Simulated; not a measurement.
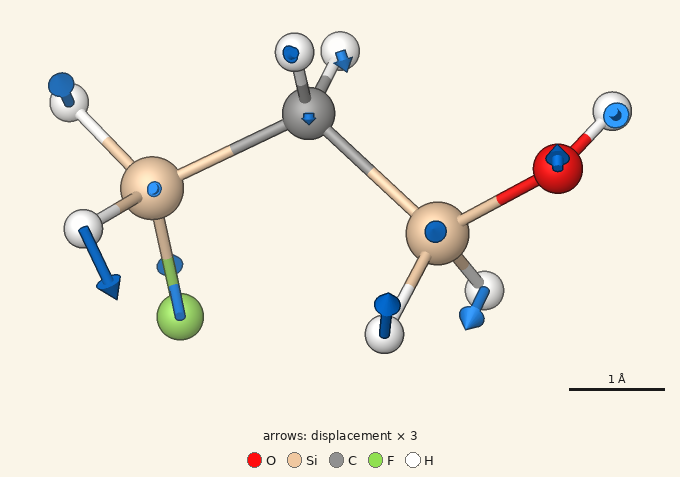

A relaxation of CH₇FOSi₂. The starting structure is drawn; blue arrows show the displacements, magnified 3 times. The two geometries are superimposed by the best rigid fit.

Style: ball-and-stick. Shown at a tilt.

The start comes from PBE-D4/def2-SVP.

Computed with RKS PBE0-D4/def2-TZVP.

Input file:
```yaml
crystal:
  periodic: [false, false, false]
  atoms:
    - {symbol: O, position_ang: [-1.363864, 2.112221, 1.103581]}
    - {symbol: Si, position_ang: [-0.578133, 1.217061, -0.089413]}
    - {symbol: C, position_ang: [-0.166595, -0.542107, 0.487103]}
    - {symbol: Si, position_ang: [1.186189, -1.359269, -0.521421]}
    - {symbol: F, position_ang: [0.977566, -0.928409, -2.098275]}
    - {symbol: H, position_ang: [-2.282713, 1.847929, 1.281711]}
    - {symbol: H, position_ang: [-1.410782, 1.130759, -1.341675]}
    - {symbol: H, position_ang: [0.694463, 1.964218, -0.349233]}
    - {symbol: H, position_ang: [0.177587, -0.488976, 1.544134]}
    - {symbol: H, position_ang: [-1.084208, -1.168333, 0.467591]}
    - {symbol: H, position_ang: [2.539656, -0.870483, -0.091872]}
    - {symbol: H, position_ang: [1.128933, -2.859610, -0.452830]}
basis:
  gaussian: {orbitals: def2-TZVP}
hamiltonian: {xc: pbe0, dispersion: d4}
relax: {f_tol: 0.005, max_steps: 150}
```

Run as
```bash
dft run in.yaml --threads 4 --pin off --events-out ev --progress --plain --max-ram 10444MiB
```

Question: Describe the change and its energy.

Answer: The largest move after the best rigid fit is that of F5, 0.37 Å. Largest moves by element: F 0.37 Å, H 0.31 Å, O 0.11 Å, Si 0.10 Å, C 0.04 Å. Among the contacts that change: Si4–F5 1.648 → 1.604 Å, O1–Si2 1.686 → 1.650 Å, Si2–C3 1.896 → 1.870 Å, C3–Si4 1.875 → 1.854 Å. Among the angles between lasting bonds that change: Si2–O1–H6 115.2° → 117.9°, Si2–C3–Si4 113.4° → 115.8°. After 15 geometry steps the energy has fallen by 2.05 kcal/mol. The largest force component goes from 1.2 to 0.002 eV/Å. The run took 56 s on 4 threads of Arm Neoverse V1, with other jobs on the host.
